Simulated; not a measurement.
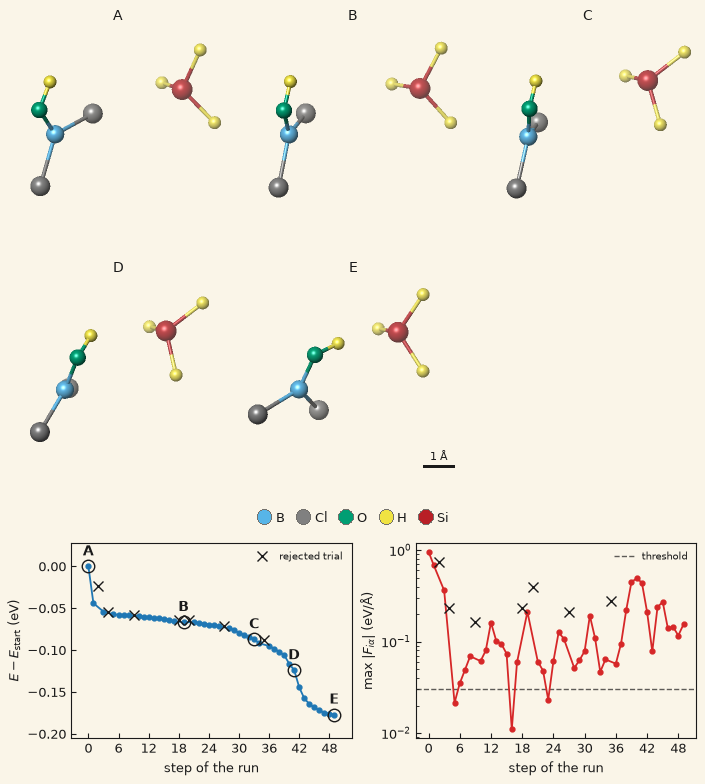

Frames of a relaxation of BSiH4OCl2 (multiplicity 2), marked on the history of the run. The picture is a ball-and-stick view, seen from a free direction.

The run was meant to prepare an end point of a later path (reaction) calculation, from a guessed geometry; whether the relaxed structure still is that end point isn't judged here.

Method: UKS PBE/def2-SVP.

Input
```yaml
crystal:
  periodic: [false, false, false]
  atoms:
    - { symbol: B, position_ang: [-0.110929, -0.140559, -0.298306] }
    - { symbol: Cl, position_ang: [-0.1155, -0.438244, 1.51215] }
    - { symbol: O, position_ang: [1.0081, -0.339477, -1.021938] }
    - { symbol: H, position_ang: [1.749826, -0.648564, -0.471636] }
    - { symbol: Cl, position_ang: [-1.573196, 0.418603, -1.083652] }
    - { symbol: Si, position_ang: [0.056066, 0.08541, 4.801738] }
    - { symbol: H, position_ang: [-0.666636, -1.198364, 5.113303] }
    - { symbol: H, position_ang: [1.469916, 0.042407, 5.319196] }
    - { symbol: H, position_ang: [-0.686448, 1.266888, 5.366445] }
magnetization:
  spin_polarized: true
  initial_magnetization: 1
basis:
  gaussian: { orbitals: def2-SVP }
hamiltonian:
  xc: pbe
relax:
  f_tol: 0.03
  max_steps: 50
output:
  orbitals: {}
```

Launched with:
```bash
dft run input.yaml --threads 4 --pin off --max-ram 5120MiB --backend cpu --events-out ev --progress --plain --runs-dir out
```

### Describe the path.

The relaxation stopped without meeting its thresholds, so the last structure isn't shown to be converged. It used up its limit of 50 steps. The atom that moves furthest after the best rigid fit is H4 (2.16 Å). By element the largest moves are H 2.16 Å, Cl 1.62 Å, O 1.55 Å, Si 0.92 Å, B 0.47 Å. Some distances before and after: B1–Cl2 1.835 → 1.790 Å, O3–H4 0.974 → 0.992 Å, B1–Cl5 1.751 → 1.767 Å. After 42 accepted moves (49 points after the start) the energy has fallen by 0.177 eV. Largest force component: 0.96 eV/Å at the start, 0.15 eV/Å at the end. The line search rejected the trial steps at points 2, 4, 9, 18, 20, 27, 35 of the run, counted from 0. The forces were under the threshold at step 5 (counted from 0), but the run went on from there. From step 0 to 19: Cl2 moves most (0.85 Å), energy −0.066 eV. From step 19 to 33: H9 moves most (1.01 Å), energy −0.021 eV. From step 33 to 41: H4 moves most (1.03 Å), energy −0.037 eV. From step 41 to 49: Cl5 moves most (0.81 Å), energy −0.053 eV.

```
step  E − E(0), eV  largest force component, eV/Å      note
   0        0.0000                         0.9634          
   1       -0.0439                         0.6845          
   2       -0.0234                         0.7375  rejected
   3       -0.0539                         0.3627          
   4       -0.0539                         0.2311  rejected
   5       -0.0572                         0.0214          
   6       -0.0577                         0.0350          
   7       -0.0583                         0.0491          
   8       -0.0585                         0.0693          
   9       -0.0578                         0.1645  rejected
  10       -0.0592                         0.0613          
  12       -0.0608                         0.1617          
  14       -0.0621                         0.0943          
  16       -0.0635                         0.0110          
  18       -0.0641                         0.2325  rejected
  20       -0.0641                         0.3914  rejected
  22       -0.0675                         0.0482          
  24       -0.0694                         0.0613          
  26       -0.0712                         0.1078          
  28       -0.0739                         0.0516          
  31       -0.0813                         0.1918          
  33       -0.0870                         0.0468          
  35       -0.0874                         0.2749  rejected
  37       -0.0980                         0.0953          
  39       -0.1059                         0.4486          
  41       -0.1239                         0.4417          
  43       -0.1575                         0.0780          
  45       -0.1683                         0.2730          
  47       -0.1745                         0.1448          
  49       -0.1769                         0.1546
```

Limits of the set-up: the start holds two separate molecules, 3.3 Å apart at their closest, whose relative position is a soft coordinate and is computed without a dispersion correction.

Timing: the PBE/def2-SVP relaxation behind this (9 atoms in its input) lasted 67 s of wall time on 4 threads of Arm Neoverse V2, with a peak memory of 0.18 GiB. The host was shared, so the time is rough. The program was a development build.
